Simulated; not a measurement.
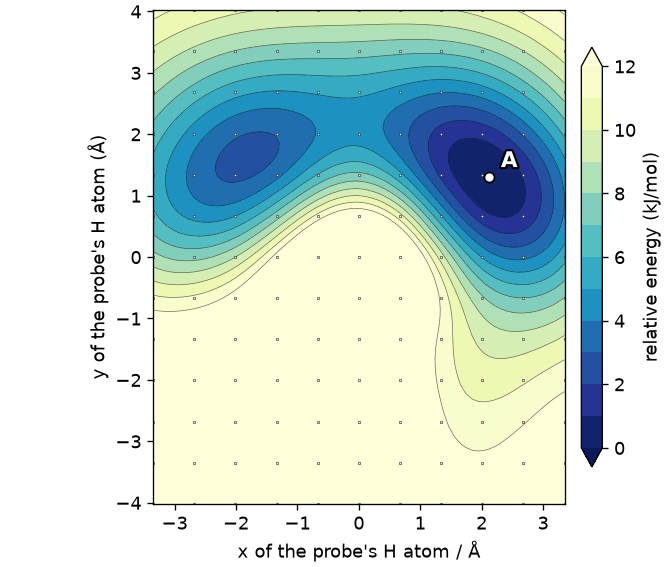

CH₃Br₂In (SMILES [CH3][In]([Br])[Br]) with the probe H2O. The probe is moved over a plane parallel to the molecule's main plane, 2.74 Å above it. Coordinates scanned: (1) x of the probe's H atom; (2) y of the probe's H atom. Nothing is relaxed (molecule and probe rigid, the probe upright with H nearest the plane). Grid: 11 × 13 points. Energies: kJ/mol, counted from the lowest grid point. The calculation used RKS PBE-D4/def2-SVPD.

In the figure: filled contours, dots at the grid points, one colour for all values above the top of the scale, the point A. Between grid points the surface is interpolated.

> Find the lowest pass out of the well at A.

The easiest path leads from the well at x of the probe's H atom = 2.01 Å, y of the probe's H atom = 1.34 Å to the well at about x of the probe's H atom = −1.84 Å, y of the probe's H atom = 1.64 Å, about 2.6 kJ/mol higher. Its highest point lies about 4.5 kJ/mol above the bottom of the first well on the interpolated surface, at about x of the probe's H atom = −0.11 Å, y of the probe's H atom = 2.17 Å. Seen from the upper well the barrier is about 1.9 kJ/mol. This is the barrier on the constrained surface; relaxing the other coordinates would change it.

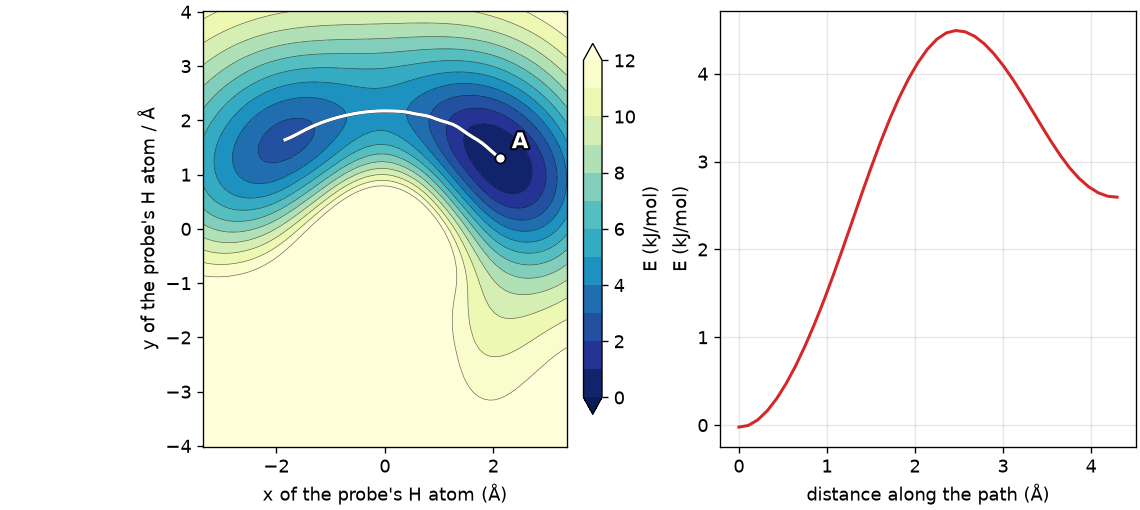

The picture shows filled contours, a line along the lowest path, one colour for all values above the top of the scale, the energy along the path at the right. Between grid points the surface is interpolated.

Time and hardware: the run behind this (10 atoms in its input) took 54 min on one thread of Arm Neoverse N1. The command was `dft run input.yaml --threads 1 --pin off --max-ram 2560MiB --backend cpu --events-out ev --progress --plain --runs-dir out`. The host was shared with other jobs. The program was a development build.
